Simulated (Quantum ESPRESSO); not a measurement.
**MgHgSe2 (invented, CuAu-ordered zincblende type): deformation potentials from strained cells**

Aim: how do the band edges of MgHgSe2 (invented, CuAu-ordered zincblende type) move and split under small strains? The cell was relaxed beforehand at this level; its volume lies 11.9 % over that of the starting entry.

Program: Quantum ESPRESSO 7.5. Level of theory: DFT PBE, scalar-relativistic, plane waves, GBRV ultrasoft pseudopotentials. Results are calculated unless marked as measured.

## Step 1: The starting structure

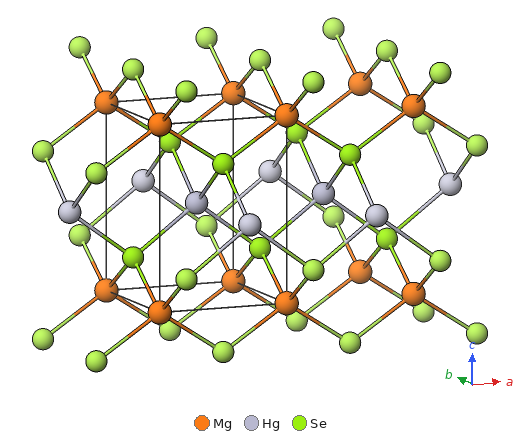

Start, viewed slightly off an axis; magnesium orange, mercury light grey, selenium green. 2×1×1 cells are drawn. Some periodic images of atoms are drawn too.

## Step 2: Ground state

The self-consistent density of the unstrained cell, on which its band runs build.

scf.in

```
&CONTROL
  calculation = 'scf'
  prefix      = 'x'
  outdir      = './tmp'
  pseudo_dir  = './pseudo'
  tprnfor     = .true.
  tstress     = .true.
/
&SYSTEM
  ibrav       = 0
  nat         = 4
  ntyp        = 3
  ecutwfc     = 45.0
  ecutrho     = 270.0
  occupations = 'fixed'
  nbnd        = 19
/
&ELECTRONS
  conv_thr         = 1.0d-12
  mixing_beta      = 0.7
  electron_maxstep = 100
/
ATOMIC_SPECIES
 Mg     24.3050  Mg.upf
 Hg    200.5920  Hg.upf
 Se     78.9710  Se.upf
CELL_PARAMETERS angstrom
     4.360780812    0.000000000    0.000000000
     0.000000000    4.360780812    0.000000000
     0.000000000    0.000000000    6.046310794
ATOMIC_POSITIONS crystal
 Mg     0.000000000   0.000000000   0.000000000
 Hg     0.500000000   0.500000000   0.500000000
 Se     0.000000000   0.500000000   0.234718201
 Se     0.500000000   0.000000000   0.765281799
K_POINTS automatic
 6 6 4 0 0 0
```

On the command line:

```console
$ OMP_NUM_THREADS=1 mpirun -n 4 pw.x -nk 4 -in scf.in > scf.out
```

The program printed:

```text
Program PWSCF v.7.5

     This program is part of the open-source Quantum ESPRESSO suite
     for quantum simulation of materials; please cite
         "P. Giannozzi et al., J. Phys.:Condens. Matter 21 395502 (2009);
         "P. Giannozzi et al., J. Phys.:Condens. Matter 29 465901 (2017);
         "P. Giannozzi et al., J. Chem. Phys. 152 154105 (2020);
     in publications or presentations arising from this work. More details at

     Message from routine setup:
[...]
Total force =     0.000008     Total SCF correction =     0.000000

     Computing stress (Cartesian axis) and pressure

          total   stress  (Ry/bohr**3)                   (kbar)     P=       -0.07
  -0.00000046  -0.00000000   0.00000000           -0.07       -0.00        0.00
  -0.00000000  -0.00000046   0.00000000           -0.00       -0.07        0.00
   0.00000000   0.00000000  -0.00000045            0.00        0.00       -0.07

     Writing all to output data dir ./tmp/x.save/ :
     XML data file, charge density, pseudopotentials, collected wavefunctions

   JOB DONE.
[key lines of the parts left out:]
!    total energy              =    -320.51610608 Ry
convergence has been achieved in  11 iterations
```

Run time: 22 s. Hardware: 4 MPI ranks of Intel Xeon Platinum 8488C (Sapphire Rapids), shared host; peak memory 0.14 GiB; 86 s of CPU time.

This step gave:

```
free energy                  : -4360.8438 eV
energy per atom              : -1090.2109 eV
volume per atom              : 28.74 Å³
pressure                     : -0.007000 GPa
gap on the ground-state mesh : 0.5294 eV
```

At this level the gap is 0.53 eV on the k-mesh of the self-consistent run, which can miss the band edges.

## Step 3: Curvature at the band edges

The curvature is taken from levels at small steps around each extremum, in 13 directions and at two step lengths.

bands.in

```
&CONTROL
  verbosity = 'high'
  calculation = 'bands'
  prefix      = 'x'
  outdir      = './tmp'
  pseudo_dir  = './pseudo'
/
&SYSTEM
  nbnd = 27
  ibrav       = 0
  nat         = 4
  ntyp        = 3
  ecutwfc     = 45.0
  ecutrho     = 270.0
  occupations = 'fixed'
/
&ELECTRONS
  diago_full_acc = .true.
  diago_thr_init = 1.0d-9
  conv_thr         = 1.0d-12
  mixing_beta      = 0.7
  electron_maxstep = 100
/
ATOMIC_SPECIES
 Mg     24.3050  Mg.upf
 Hg    200.5920  Hg.upf
 Se     78.9710  Se.upf
CELL_PARAMETERS angstrom
     4.360780812    0.000000000    0.000000000
     0.000000000    4.360780812    0.000000000
     0.000000000    0.000000000    6.046310794
ATOMIC_POSITIONS crystal
 Mg     0.000000000   0.000000000   0.000000000
 Hg     0.500000000   0.500000000   0.500000000
 Se     0.000000000   0.500000000   0.234718201
 Se     0.500000000   0.000000000   0.765281799
K_POINTS crystal
 212
   0.000000000  0.000000000  0.000000000 1
   0.005552319  0.000000000  0.000000000 1
   0.000000000  0.005552319  0.000000000 1
   0.000000000  0.000000000  0.007698402 1
   0.003926082  0.003926082  0.000000000 1
   0.003926082 -0.003926082  0.000000000 1
   0.003926082  0.000000000  0.005443592 1
   0.003926082  0.000000000 -0.005443592 1
      [... 204 more points cut here ...]
```

On the command line:

```console
$ OMP_NUM_THREADS=1 mpirun -n 4 pw.x -nk 4 -in bands.in > bands.out
```

The program printed:

```text
[banner, memory and clock lines left out]
Program PWSCF v.7.5

     Atomic positions and unit cell read from directory:
     ./tmp/x.save/

     Message from routine setup:
     using ibrav=0 with symmetry is DISCOURAGED, use correct ibrav instead

     G-vector sticks info

     bravais-lattice index     =            0
     lattice parameter (alat)  =       8.2407  a.u.
     unit-cell volume          =     775.9176 (a.u.)^3
     number of atoms/cell      =            4
     number of atomic types    =            3
     number of electrons       =        34.00
[...]
14.1646  14.2263  14.2943

          k = 0.0000 0.0056 0.0000 (  3945 PWs)   bands (ev):

[...]
14.1646  14.2263  14.2943

          k = 0.0000 0.0000 0.0056 (  3945 PWs)   bands (ev):

[...]
14.1690  14.2262  14.2940

     [... levels at further points cut ...]
          k = 0.0321-0.5321-0.3927 (  3957 PWs)   bands (ev):

[...]
-1.5709  -1.4958  -1.4589  -0.4187   0.5684   3.0832   3.3507   3.6235
     3.7666   5.7503   7.7106  10.2586  10.3981  10.8402  11.0651  11.4987
    11.7984  13.9109  14.6424

     XML data file, pseudopotentials, collected wavefunctions
```

Wall time 91 s (4 MPI ranks); peak memory 0.11 GiB; 6 min of CPU time.

This step gave:

- gap: 0.5294 eV
- least direct gap at the extrema: 0.5294 eV

Principal masses from central differences at 0.008 and 0.03 1/Å; none where several bands meet, where no mass tensor could be fitted or where the gap at the point is too small for a parabola; 0.04 and 0.08 1/Å away from Γ, extrapolated to zero step, since the plane-wave count jumps with k. Band extrema:

```
      band  point  k1    k2   k3  valleys in the zone  degeneracy  E - E_VBM (eV)  direct gap there (eV)  m1 (m_e)  m2 (m_e)  m3 (m_e)  DOS mass of one valley (m_e)  conductivity mass (m_e)  non-parabolicity (1/eV)
conduction      Γ   0     0    0                    1           1          0.5294                 0.5294    0.0635    0.0635    0.0935                        0.0722                   0.0711                      1.6
conduction      R   0  -0.5  0.5                    2           1           1.498                  1.873     0.157     0.224     0.491                         0.259                    0.233                        -
   valence      Γ   0     0    0                    1           2               0                 0.5294         -         -         -                             -                        -                        -
   valence      R   0  -0.5  0.5                    2           1         -0.3747                  1.873      1.18      3.94         4                          2.65                     2.22                        -
```

The refined gap is 0.529 eV, within a few meV of the value on the ground-state mesh. Spin–orbit coupling is left out, and with these heavy atoms it can move the edges and change the masses.

## Step 4: Ground state of the strained cell: uniform, +1 %

Uniform scaling of the cell gives the volume potentials and the stiffness against it.

The cell differs from the one that the last finished run ended in (a 4.361 → 4.404 Å, b 4.361 → 4.404 Å, c 6.046 → 6.107 Å).

relax.in

```
&CONTROL
  calculation   = 'relax'
  prefix        = 'x'
  outdir        = './tmp'
  pseudo_dir    = './pseudo'
  tprnfor       = .true.
  tstress       = .true.
  forc_conv_thr = 1.5d-04
  etot_conv_thr = 1.0d-06
  nstep         = 40
/
&SYSTEM
  ibrav       = 0
  nat         = 4
  ntyp        = 3
  ecutwfc     = 45.0
  ecutrho     = 270.0
  occupations = 'fixed'
  nbnd        = 19
/
&ELECTRONS
  conv_thr         = 1.0d-10
  mixing_beta      = 0.7
  electron_maxstep = 100
/
&IONS
/
ATOMIC_SPECIES
 Mg     24.3050  Mg.upf
 Hg    200.5920  Hg.upf
 Se     78.9710  Se.upf
CELL_PARAMETERS angstrom
     4.404388620    0.000000000    0.000000000
     0.000000000    4.404388620    0.000000000
     0.000000000    0.000000000    6.106773902
ATOMIC_POSITIONS crystal
 Mg     0.000000000   0.000000000   0.000000000
 Hg     0.500000000   0.500000000   0.500000000
 Se     0.000000000   0.500000000   0.234718201
 Se     0.500000000   0.000000000   0.765281799
K_POINTS automatic
 6 6 4 0 0 0
```

On the command line:

```console
$ OMP_NUM_THREADS=1 mpirun -n 4 pw.x -nk 4 -in relax.in > relax.out
```

The program printed:

```text
[banner, memory and clock lines left out]
Program PWSCF v.7.5

     Message from routine setup:
     using ibrav=0 with symmetry is DISCOURAGED, use correct ibrav instead

     G-vector sticks info

     bravais-lattice index     =            0
     lattice parameter (alat)  =       8.3231  a.u.
     unit-cell volume          =     799.4286 (a.u.)^3
     number of atoms/cell      =            4
     number of atomic types    =            3
     number of electrons       =        34.00
[...]
bfgs converged in   5 scf cycles and   4 bfgs steps
     (criteria: energy <  1.0E-06 Ry, force <  1.5E-04 Ry/Bohr)

     End of BFGS Geometry Optimization

     Final energy             =    -320.5151320010 Ry

     File ./tmp/x.bfgs deleted, as requested
Begin final coordinates

ATOMIC_POSITIONS (crystal)
[...]
Se               0.0000000000        0.5000000000        0.2351129969
Se               0.5000000000        0.0000000000        0.7648870031
End final coordinates

     XML data file, charge density, pseudopotentials, collected wavefunctions
[key lines of the parts left out:]
!    total energy              =    -320.51513200 Ry
convergence has been achieved in   7 iterations
```

Wall time 62 s (4 MPI ranks); peak memory 0.15 GiB; 4.1 min of CPU time.

Hardly anything moved in the relaxation; the energy changed by under 0.2 meV an atom.

## Step 5: Strained cell: uniform, +1 %

The levels at the band extrema in this cell.

bands.in

```
&CONTROL
  verbosity = 'high'
  calculation   = 'bands'
  prefix        = 'x'
  outdir        = './tmp'
  pseudo_dir    = './pseudo'
/
&SYSTEM
  nbnd = 25
  ibrav       = 0
  nat         = 4
  ntyp        = 3
  ecutwfc     = 45.0
  ecutrho     = 270.0
  occupations = 'fixed'
/
&ELECTRONS
  diago_full_acc = .true.
  diago_thr_init = 1.0d-9
  conv_thr         = 1.0d-10
  mixing_beta      = 0.7
  electron_maxstep = 100
/
ATOMIC_SPECIES
 Mg     24.3050  Mg.upf
 Hg    200.5920  Hg.upf
 Se     78.9710  Se.upf
CELL_PARAMETERS angstrom
     4.404388620    0.000000000    0.000000000
     0.000000000    4.404388620    0.000000000
     0.000000000    0.000000000    6.106773902
ATOMIC_POSITIONS crystal
 Mg     0.000000000   0.000000000   0.000000000
 Hg     0.500000000   0.500000000   0.500000000
 Se     0.000000000   0.500000000   0.235112997
 Se     0.500000000   0.000000000   0.764887003
K_POINTS crystal
 2
   0.000000000  0.000000000  0.000000000 1
   0.000000000  0.000000000  0.000000000 1
```

On the command line:

```console
$ OMP_NUM_THREADS=1 mpirun -n 4 pw.x -nk 4 -in bands.in > bands.out
```

The program printed:

```text
[banner, memory and clock lines left out]
Program PWSCF v.7.5

     Atomic positions and unit cell read from directory:
     ./tmp/x.save/

     Message from routine setup:
     using ibrav=0 with symmetry is DISCOURAGED, use correct ibrav instead

     Message from routine divide_et_impera:
     suboptimal parallelization: some nodes have no k-points

     G-vector sticks info

     bravais-lattice index     =            0
     lattice parameter (alat)  =       8.3231  a.u.
     unit-cell volume          =     799.4286 (a.u.)^3
     number of atoms/cell      =            4
[...]
End of band structure calculation

          k = 0.0000 0.0000 0.0000 (  4097 PWs)   bands (ev):

   -71.2582 -38.0332 -38.0223 -38.0223  -8.3192  -7.7337  -2.1395  -2.1395
    -1.9528  -1.9230  -1.7081   0.0194   2.1757   2.1757   3.6805   3.8434
     3.8434   4.3097   7.3622   7.6467  10.0506  10.0506  10.0709  12.7084
    13.7605

          k = 0.0000 0.0000 0.0000 (  4097 PWs)   bands (ev):

   -71.2582 -38.0332 -38.0223 -38.0223  -8.3192  -7.7337  -2.1395  -2.1395
    -1.9528  -1.9230  -1.7081   0.0194   2.1757   2.1757   3.6805   3.8434
     3.8434   4.3097   7.3622   7.6467  10.0506  10.0506  10.0709  12.7084
    13.7605

     XML data file, pseudopotentials, collected wavefunctions
```

The job ended after 4.1 s (4 MPI ranks; peak memory 0.15 GiB; 15 s of CPU time).

From the highest filled level of the list; bands 1 to 17 are filled. Levels at the listed points:

```
k1  k2  k3  band 15 (eV)  band 16 (eV)  band 17 (eV)  band 18 (eV)  band 19 (eV)  band 20 (eV)
 0   0   0       -0.1629             0             0        0.4663         3.519         3.803
 0   0   0       -0.1629             0             0        0.4663         3.519         3.803
```

## Step 6: Ground state of the strained cell: uniform, -1 %

The same strain reversed: the difference of the two runs gives the linear term.

The cell differs from the one that the last finished run ended in (a 4.404 → 4.317 Å, b 4.404 → 4.317 Å, c 6.107 → 5.986 Å).

Edit relax.in of step 4 so:

```diff
@@ -32,5 +32,5 @@
 CELL_PARAMETERS angstrom
-     4.404388620    0.000000000    0.000000000
-     0.000000000    4.404388620    0.000000000
-     0.000000000    0.000000000    6.106773902
+     4.317173004    0.000000000    0.000000000
+     0.000000000    4.317173004    0.000000000
+     0.000000000    0.000000000    5.985847686
 ATOMIC_POSITIONS crystal
```

On the command line:

```console
$ OMP_NUM_THREADS=1 mpirun -n 4 pw.x -nk 4 -in relax.in > relax.out
```

The program printed:

```text
[banner, memory and clock lines left out]
Program PWSCF v.7.5

     Message from routine setup:
     using ibrav=0 with symmetry is DISCOURAGED, use correct ibrav instead

     G-vector sticks info

     bravais-lattice index     =            0
     lattice parameter (alat)  =       8.1583  a.u.
     unit-cell volume          =     752.8720 (a.u.)^3
     number of atoms/cell      =            4
     number of atomic types    =            3
     number of electrons       =        34.00
[...]
bfgs converged in   5 scf cycles and   4 bfgs steps
     (criteria: energy <  1.0E-06 Ry, force <  1.5E-04 Ry/Bohr)

     End of BFGS Geometry Optimization

     Final energy             =    -320.5150122398 Ry

     File ./tmp/x.bfgs deleted, as requested
Begin final coordinates

ATOMIC_POSITIONS (crystal)
[...]
Se               0.0000000000        0.5000000000        0.2341754935
Se               0.5000000000        0.0000000000        0.7658245065
End final coordinates

     XML data file, charge density, pseudopotentials, collected wavefunctions
[key lines of the parts left out:]
!    total energy              =    -320.51501224 Ry
convergence has been achieved in   7 iterations
```

Wall time 61 s (4 MPI ranks); peak memory 0.15 GiB; 4 min of CPU time.

No atom moved by 0.005 Å in the relaxation.

## Step 7: Strained cell: uniform, -1 %

Edit bands.in of step 5 so:

```diff
@@ -28,5 +28,5 @@
 CELL_PARAMETERS angstrom
-     4.404388620    0.000000000    0.000000000
-     0.000000000    4.404388620    0.000000000
-     0.000000000    0.000000000    6.106773902
+     4.317173004    0.000000000    0.000000000
+     0.000000000    4.317173004    0.000000000
+     0.000000000    0.000000000    5.985847686
 ATOMIC_POSITIONS crystal
@@ -34,4 +34,4 @@
  Hg     0.500000000   0.500000000   0.500000000
- Se     0.000000000   0.500000000   0.235112997
- Se     0.500000000   0.000000000   0.764887003
+ Se     0.000000000   0.500000000   0.234175494
+ Se     0.500000000   0.000000000   0.765824506
 K_POINTS crystal
```

On the command line:

```console
$ OMP_NUM_THREADS=1 mpirun -n 4 pw.x -nk 4 -in bands.in > bands.out
```

The program printed:

```text
[banner, memory and clock lines left out]
Program PWSCF v.7.5

     Atomic positions and unit cell read from directory:
     ./tmp/x.save/

     Message from routine setup:
     using ibrav=0 with symmetry is DISCOURAGED, use correct ibrav instead

     Message from routine divide_et_impera:
     suboptimal parallelization: some nodes have no k-points

     G-vector sticks info

     bravais-lattice index     =            0
     lattice parameter (alat)  =       8.1583  a.u.
     unit-cell volume          =     752.8720 (a.u.)^3
     number of atoms/cell      =            4
[...]
End of band structure calculation

          k = 0.0000 0.0000 0.0000 (  3809 PWs)   bands (ev):

   -70.5228 -37.3008 -37.2902 -37.2902  -7.9670  -7.2868  -1.7171  -1.7171
    -1.5227  -1.4664  -1.2191   0.4363   2.6352   2.6352   4.2640   4.4794
     4.4794   5.0736   7.9563   8.3530  10.7264  10.7264  10.7559  13.6364
    14.5339

          k = 0.0000 0.0000 0.0000 (  3809 PWs)   bands (ev):

   -70.5228 -37.3008 -37.2902 -37.2902  -7.9670  -7.2868  -1.7171  -1.7171
    -1.5227  -1.4664  -1.2191   0.4363   2.6352   2.6352   4.2640   4.4794
     4.4794   5.0736   7.9563   8.3530  10.7264  10.7264  10.7559  13.6364
    14.5339

     XML data file, pseudopotentials, collected wavefunctions
```

Wall time 3.8 s (4 MPI ranks); peak memory 0.15 GiB; 14 s of CPU time.

From the highest filled level of the list; bands 1 to 17 are filled. Levels at the listed points:

```
k1  k2  k3  band 15 (eV)  band 16 (eV)  band 17 (eV)  band 18 (eV)  band 19 (eV)  band 20 (eV)
 0   0   0       -0.2155             0             0        0.5941         3.477         3.873
 0   0   0       -0.2155             0             0        0.5941         3.477         3.873
```

## Step 8: Ground state of the strained cell: along x, +1 %

A stretch along x gives the potentials and stresses for that axis.

The cell differs from the one that the last finished run ended in (a 4.317 → 4.404 Å, b 4.317 → 4.361 Å, c 5.986 → 6.046 Å).

Edit relax.in of step 6 so:

```diff
@@ -32,5 +32,5 @@
 CELL_PARAMETERS angstrom
-     4.317173004    0.000000000    0.000000000
-     0.000000000    4.317173004    0.000000000
-     0.000000000    0.000000000    5.985847686
+     4.404388620    0.000000000    0.000000000
+     0.000000000    4.360780812    0.000000000
+     0.000000000    0.000000000    6.046310794
 ATOMIC_POSITIONS crystal
```

On the command line:

```console
$ OMP_NUM_THREADS=1 mpirun -n 4 pw.x -nk 4 -in relax.in > relax.out
```

The program printed:

```text
[banner, memory and clock lines left out]
Program PWSCF v.7.5

     Message from routine setup:
     using ibrav=0 with symmetry is DISCOURAGED, use correct ibrav instead

     G-vector sticks info

     bravais-lattice index     =            0
     lattice parameter (alat)  =       8.3231  a.u.
     unit-cell volume          =     783.6767 (a.u.)^3
     number of atoms/cell      =            4
     number of atomic types    =            3
     number of electrons       =        34.00
[...]
bfgs converged in   6 scf cycles and   5 bfgs steps
     (criteria: energy <  1.0E-06 Ry, force <  1.5E-04 Ry/Bohr)

     End of BFGS Geometry Optimization

     Final energy             =    -320.5159320599 Ry

     File ./tmp/x.bfgs deleted, as requested
Begin final coordinates

ATOMIC_POSITIONS (crystal)
[...]
Se               0.0000000000        0.5000000000        0.2357947883
Se               0.5000000000        0.0000000000        0.7662459700
End final coordinates

     XML data file, charge density, pseudopotentials, collected wavefunctions
[key lines of the parts left out:]
!    total energy              =    -320.51593206 Ry
convergence has been achieved in   7 iterations
```

Run time: 94 s. Hardware: 4 MPI ranks; peak memory 0.15 GiB; 6.3 min of CPU time.

Relaxation path:

```
step  energy less that of the first step (eV)  largest force (eV/Å)
   1                                   0.0000                0.0448
   2                                  -0.0001                0.0384
   3                                  -0.0003                0.0314
   4                                  -0.0004                0.0214
   5                                  -0.0005                0.0078
   6                                  -0.0005                0.0029
```

The relaxed structure:

```cif
data_structure
_symmetry_space_group_name_H-M 'P 1'
_symmetry_Int_Tables_number 1
_cell_length_a 4.4044
_cell_length_b 4.3608
_cell_length_c 6.0463
_cell_angle_alpha 90.000
_cell_angle_beta 90.000
_cell_angle_gamma 90.000
_cell_volume 116.13
loop_
_atom_site_label
_atom_site_type_symbol
_atom_site_fract_x
_atom_site_fract_y
_atom_site_fract_z
_atom_site_occupancy
Mg1 Mg 0.00000 0.00000 0.99901 1
Hg2 Hg 0.50000 0.50000 0.49895 1
Se3 Se 0.00000 0.50000 0.23579 1
Se4 Se 0.50000 0.00000 0.76625 1
```

First to last step the energy falls by 0.001 eV; the largest move, 0.007 Å, is that of Se3.

(Continued in part 2 of 3.)

[Launcher and loader lines and one remark on files are left out of these logs.]

[Logs are printed without paths, hosts, clocks, repeated set-up lines and the standing remarks that a program may print on its own settings, such as how far it seeks lower states.]

[Hosts, paths, dates, database ids (printed as entryN), source tags and the programs' standing remarks are cut or masked in the printed files.]
